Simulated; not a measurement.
# TaSi₂N₄ bilayer from above and from the side

TaSi₂N₄ bilayer; a = 2.951 Å in the plane. This is the relaxed structure, by PBE with D3(BJ) dispersion.

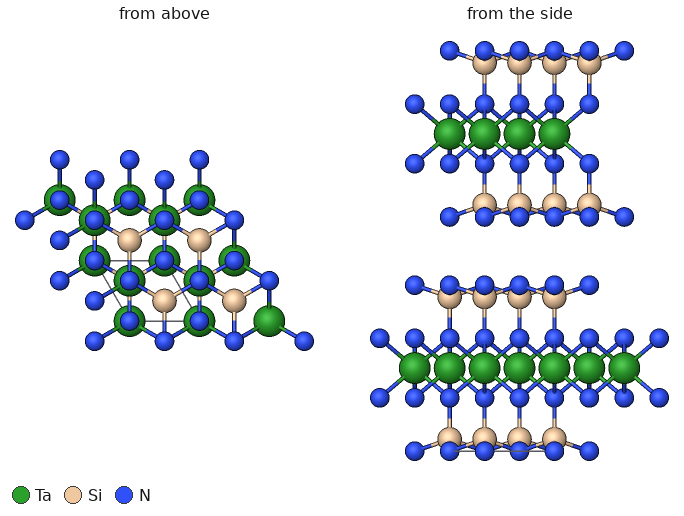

Two layers lie on one another. The gap between them, from the highest nuclei of one to the lowest of the next, measures 2.88 Å, and no bonds cross it. The closest atoms on its two sides are 3.35 Å apart. Each Ta has six N neighbours, 2.12 Å away, at the corners of a trigonal prism. Each Si has four N neighbours, 1.75–1.78 Å away, at the corners of a tetrahedron. Seen from above, the lower neighbours of Ta hide right under the upper ones, as in any trigonal prism that stands upright.

Run time: 6.7 min on 4 threads of Intel Xeon Platinum 8488C (Sapphire Rapids), shared host (cell relaxation, PBE-D3(BJ), spin-polarised, TaSi2N4, 14 atoms, k-mesh 12×12×1, cutoff 420 eV).
